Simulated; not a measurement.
# Energy of WS2 along a strain of the cell

System: WS2 (slab, 3 atoms in the cell).
Method: DFT PBE+D3(BJ), scalar-relativistic, plane waves, PAW, no spin polarisation.

The 7 runs differ only in the geometry, by a strain of the cell at fixed fractional positions. Against run 4, the strain is εxx = η and εyy = η.

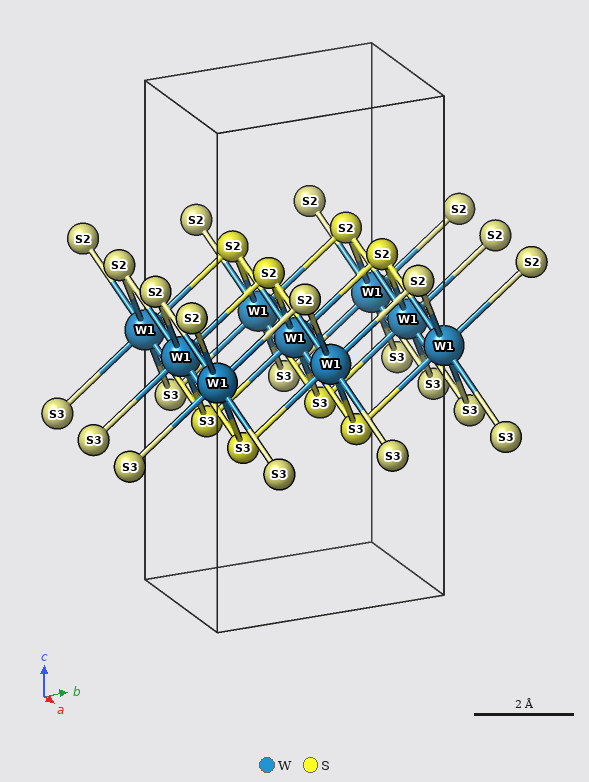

Figure 1. The structure of run 4 (ball-and-stick view of the 2 × 2 repeat of the cell, with the vacuum cut short, seen slightly off an axis; neighbours outside the cell are drawn fainter; atoms are numbered from 1 in the order of the input).

## Input of run 4
```yaml
crystal:
  lattice:
    - [3.168, 0.0, 0.0]
    - [-1.584, 2.7435684792, 0.0]
    - [0.0, 0.0, 32.0]
  atoms:
    - { symbol: W, position: [0.0, 0.0, 0.5] }
    - { symbol: S, position: [0.3333333333, 0.6666666667, 0.551515625] }
    - { symbol: S, position: [0.6666666667, 0.3333333333, 0.448484375] }
  periodic: [true, true, false]
basis:
  ecutwfc: 420
kpoints:
  mp_grid: { grid: [15, 15, 1] }
hamiltonian:
  xc: pbe
  dispersion: d3bj
scf:
  occupations: { method: gaussian, width: 0.1 }
output:
  forces: true
  stress: true
  eigenvalues: true
```

Command:
```bash
dft run input.yaml --threads 1 --pin off --max-ram 3072MiB --backend cpu --events-out ev --progress --plain --runs-dir out
```

Lattice vectors (Å) and fractional positions of run 4:
```
   3.168000    0.000000    0.000000
  -1.584000    2.743568    0.000000
   0.000000    0.000000   32.000000
W   0.000000  0.000000  0.500000
S   0.333333  0.666667  0.551516
S   0.666667  0.333333  0.448484
```

Run 6 differs from it as follows:
```diff
-    - [3.168, 0.0, 0.0]
-    - [-1.584, 2.7435684792, 0.0]
+    - [3.337, 0.0, 0.0]
+    - [-1.6685, 2.8899267724, 0.0]
```

## Results, with one run withheld

| run | strain parameter η (%) | free energy per atom, from the lowest run given (meV) |
| --- | --- | --- |
| 1 | −7.9861 | 174.61 |
| 2 | −5.3346 | 52.03 |
| 3 | −2.6515 | 0.00 |
| 4 | 0.0000 | 3.35 |
| 5 | 2.6831 | 50.59 |
| 6 | 5.3346 | ? |
| 7 | 8.0177 | 247.32 |

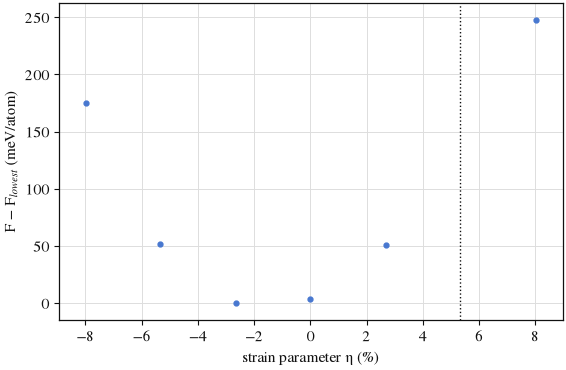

Figure 2. Free energy per atom of the runs given; the dotted line marks run 6.

What should run 6 give?

A cubic polynomial in the coordinate, fitted to the 6 runs given, misses them by at most 1.48 meV per atom. With x = η + 0.8786, it reads F = −4.3619 + 4.4465 x + 3.5006 x² − 0.092453 x³ (meV per atom). At run 6 it gives 136.23 meV per atom, and the run itself gives 133.27. The fit has its minimum at η = −1.4985 %. So low a polynomial doesn't follow these energies more closely.

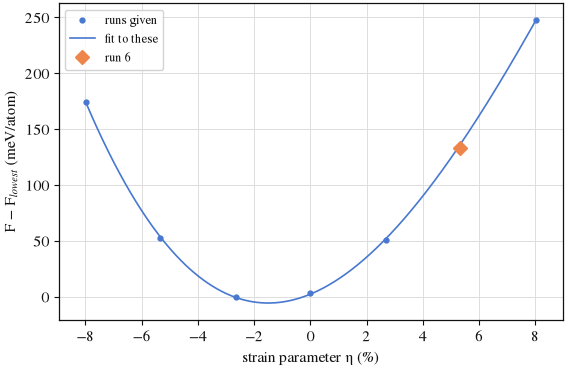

Figure 3. The fit and the withheld run.

## Output, shortened to warnings, some set-up lines, iterations and results (run 6)
```
Basis set: ecut = 420 eV, 6095 PW (Γ), exchange–correlation on 48×48×432 points (8 copies of the dense FFT grid, shifted against one another)
Symmetry: 12 space group operations
k-points: 27 of 225
Initial density: superposition of atomic densities (neutral atoms: chi_scale 0, normalization atom), corrected by the library's trained network
[...]
SCF iter   1: F=—  HF=-12191.025548 eV  |F-HF|=—  |Δ(HF+E_count)|=         —  Δρ=1.82e-3  dr2=1.82e-2  ethr=1.77e-3  ⟨swp⟩=12.0  Hψ=4098  notcnv=0
SCF iter   2: F=—  HF=-12191.027150 eV  |F-HF|=—  |Δ(HF+E_count)|=   1.60e-3  Δρ=7.12e-4  dr2=4.69e-3  ethr=7.00e-5  ⟨swp⟩=3.6  Hψ=1285  notcnv=0
SCF iter   3: F=—  HF=-12191.026544 eV  |F-HF|=—  |Δ(HF+E_count)|=   6.06e-4  Δρ=1.86e-4  dr2=3.56e-4  ethr=1.80e-5  ⟨swp⟩=3.2  Hψ=845  notcnv=0
SCF iter   4: F=—  HF=-12191.026509 eV  |F-HF|=—  |Δ(HF+E_count)|=   3.56e-5  Δρ=4.27e-5  dr2=4.29e-6  ethr=1.37e-6  ⟨swp⟩=3.3  Hψ=977  notcnv=0
SCF iter   5: F=—  HF=-12191.026485 eV  |F-HF|=—  |Δ(HF+E_count)|=   2.35e-5  Δρ=1.05e-5  dr2=2.75e-7  ethr=1.65e-8  ⟨swp⟩=3.6  Hψ=1060  notcnv=0
SCF iter   6: F=-12191.026486 eV  HF=-12191.026486 eV  |F-HF|=9.22e-8  |Δ(HF+E_count)|=   5.51e-7  Δρ=2.66e-6  dr2=2.24e-8  ethr=3.85e-10  ⟨swp⟩=13.1  Hψ=3330  notcnv=0
SCF 1 converged in 6 iterations: F = -12191.026486 eV  dr2 = 2.24e-8
SCF converged after 6 iterations
Free energy (F): -12191.026486 eV
Harris-Foulkes:  -12191.026486 eV  (|F-HF|=9.22e-8)
Internal energy: -12191.020266 eV  (E = F + TS)
E sigma→0 (E₀):  -12191.023376 eV
Entropy (-TS):   -0.006220 eV (-2.073 meV/atom)
Fermi energy:    -5.039553 eV
--- Per-component energies (eV) ---
  E_band       = -619.435999
  E_kinetic    = 654.586029
  E_local      = -42903.764557  (includes V_loc(G=0)·N_el)
  E_nonlocal   = 57.295339
  E_hartree    = 21057.769081
  E_xc         = -457.289637
  E_vxc        = -408.538373  (∫ρ·V_xc dr)
  E_paw        = -9762.559819  (= ΣΔE_a)
  E_vpaw       = -134.548043  (= ΣTr[D̂ρ^β])
  E_aug_tail   = -0.000053  (compensation charges beyond the density's cutoff)
  E_ewald      = 19163.760974
  E_disp       = -0.817624  (pairwise vdW)
  E_smearing   = -0.006220  (= −TS)
  E_closure    = -0.000000  (closes the sum)
  Σ components = -12191.026486   (vs F -12191.026486, Δ=0.00e0)
--- Forces (eV/Å), atoms counted from 1 ---
  atom   1  W      0.00000000     0.00000000     0.00000000
  atom   2  S     -0.00000000     0.00000000    -1.89503327
  atom   3  S      0.00000000    -0.00000000     1.89503327
  max |Σ_I F_I| component: 4.44e-16 eV/Å
--- 2D stress c σ (N/m, compression-positive) ---
       -9.763624      -0.000000      -0.000000
        0.000000      -9.763624       0.000000
        0.000000       0.000000       0.000000
  P = ½ c Tr σ = -9.7636 N/m
```

Notes: Spin–orbit coupling is left out, which matters for W.

Cost: 7 timed runs behind this (PBE+D3(BJ) single point; inputs of 3 atoms) needed 6 to 7.2 s of wall time each (median 6.7 s), on one thread of Arm Neoverse V2. The hosts were shared with other jobs. The program was a development build.
